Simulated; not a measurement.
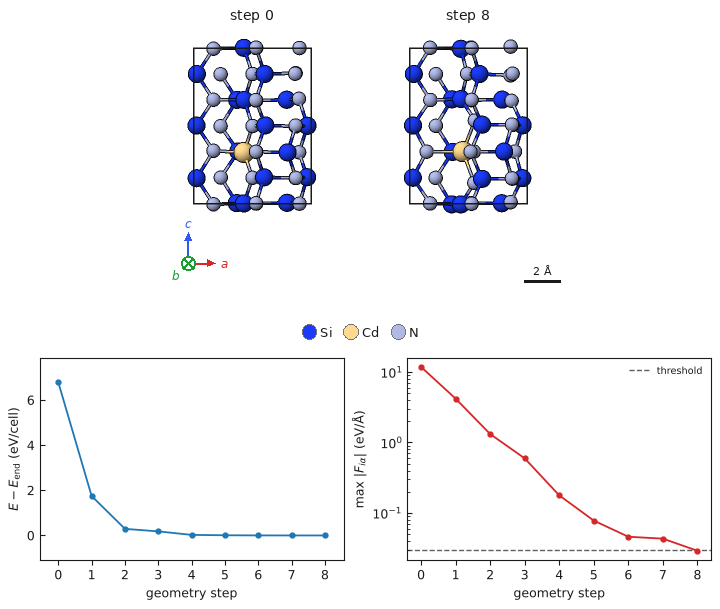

First and last geometry of a relaxation of a defect cell of composition Si$_{16}$CdN$_{24}$ (cell charge −1), with the history of the run. Style: ball-and-stick. Shown: the cell of the calculation (origin shifted), along the b axis.

Method: DFT, PBEsol, PAW, plane waves.

The input:
```yaml
crystal:
  lattice:
    - [7.624715, 0.000000, 0.000000]
    - [-3.812357, 6.603197, 0.000000]
    - [0.000000, 0.000000, 8.731299]
  atoms:
    - { symbol: Si, position: [0.167837, 0.767061, 0.085189] }
    - { symbol: Si, position: [0.180629, 0.775852, 0.417749] }
    - { symbol: Si, position: [0.170912, 0.763384, 0.748480] }
    - { symbol: Si, position: [0.228312, 0.401910, 0.083368] }
    - { symbol: Si, position: [0.232251, 0.405246, 0.748468] }
    - { symbol: Si, position: [0.595223, 0.825277, 0.087213] }
    - { symbol: Si, position: [0.600162, 0.830234, 0.411289] }
    - { symbol: Si, position: [0.592370, 0.823765, 0.749573] }
    - { symbol: Si, position: [0.826796, 0.236033, 0.245231] }
    - { symbol: Si, position: [0.825472, 0.232272, 0.583806] }
    - { symbol: Si, position: [0.828629, 0.235318, 0.914871] }
    - { symbol: Si, position: [0.765604, 0.593178, 0.251656] }
    - { symbol: Si, position: [0.768876, 0.589973, 0.582199] }
    - { symbol: Si, position: [0.399767, 0.172708, 0.251066] }
    - { symbol: Si, position: [0.410199, 0.180804, 0.584898] }
    - { symbol: Si, position: [0.405001, 0.167119, 0.915338] }
    - { symbol: Cd, position: [0.228622, 0.406825, 0.410574], spin: 0.111 }
    - { symbol: N, position: [0.333136, 0.667186, 0.082276] }
    - { symbol: N, position: [0.333627, 0.672389, 0.414756], spin: 0.111 }
    - { symbol: N, position: [0.332236, 0.668080, 0.744968] }
    - { symbol: N, position: [0.667958, 0.333958, 0.246706] }
    - { symbol: N, position: [0.667958, 0.333178, 0.578362] }
    - { symbol: N, position: [0.668115, 0.334558, 0.920226], spin: 0.111 }
    - { symbol: N, position: [0.331257, 0.031209, 0.084559] }
    - { symbol: N, position: [0.330868, 0.023932, 0.415266] }
    - { symbol: N, position: [0.328747, 0.034828, 0.747174] }
    - { symbol: N, position: [0.969845, 0.297471, 0.077627] }
    - { symbol: N, position: [0.969530, 0.299774, 0.421190], spin: 0.111 }
    - { symbol: N, position: [0.969946, 0.302635, 0.749533] }
    - { symbol: N, position: [0.700925, 0.670208, 0.081848], spin: 0.111 }
    - { symbol: N, position: [0.697620, 0.671922, 0.411951] }
    - { symbol: N, position: [0.696221, 0.670824, 0.755859], spin: 0.111 }
    - { symbol: N, position: [0.670731, 0.970514, 0.246910] }
    - { symbol: N, position: [0.668665, 0.969101, 0.583722] }
    - { symbol: N, position: [0.664283, 0.965810, 0.916972] }
    - { symbol: N, position: [0.031825, 0.703854, 0.249375] }
    - { symbol: N, position: [0.030192, 0.701621, 0.579493] }
    - { symbol: N, position: [0.030691, 0.700389, 0.913224], spin: 0.111 }
    - { symbol: N, position: [0.301600, 0.326269, 0.248083], spin: 0.111 }
    - { symbol: N, position: [0.301557, 0.332970, 0.580320], spin: 0.111 }
    - { symbol: N, position: [0.301329, 0.329258, 0.915346] }
  symmetry: { detect: false }
kpoints:
  mp_grid: { grid: [1, 1, 1], shift: [0.25, 0.25, 0.25] }
hamiltonian:
  xc: pbesol
total_charge: -1
magnetization:
  spin_polarized: true
  initial_magnetization: 1
  spin_locking: { lock_magnetization: hard }
scf:
  occupations: { method: fermi_dirac, width: 0.01 }
relax:
  f_tol: 0.03
  max_steps: 80
  escape_saddle: false
  adjacent_minimum: "off"
output:
  forces: true
  eigenvalues: true
  populations: true
  charged_corrections: { epsilon: 8 }
```

Run as
```bash
dft run in.yaml --threads 7 --pin off --max-ram 13300MiB --runs-dir r --events-out ev --progress --plain
```

### Did the run converge, and what did it change?

It converged. N40 moves most: 0.48 Å roughly along [3 1 2]. Largest moves by element: N 0.48 Å, Si 0.19 Å, Cd 0.17 Å. The cell stays as it was. Among the contacts that change: Cd17–N19 1.767 → 2.081 Å, Cd17–N28 1.722 → 2.036 Å, Cd17–N39 1.744 → 2.042 Å, Cd17–N40 1.771 → 2.052 Å. Bond angles that change, for instance: Si2–N19–Si7 120.3° → 138.7°, Si7–N19–Cd17 119.2° → 103.4°, Si15–N40–Cd17 124.3° → 110.3°. Over 8 geometry steps the energy falls by 6.787 eV per cell of the calculation. Largest force component: 12 eV/Å at the start, 0.029 eV/Å at the end. The program noted that the starting moments weren't kept. The run may lie on a higher electronic state than the lowest, so the end point isn't shown to be the ground-state structure. Cost: 100 s on 7 threads of Arm Neoverse-V2, peak memory 1.4 GiB.

Limits of the set-up: the periodic images lie only 7.6 Å apart, so the values are limited by the cell's size; the cell is charged, on a uniform background, and energies carry no finite-size correction.
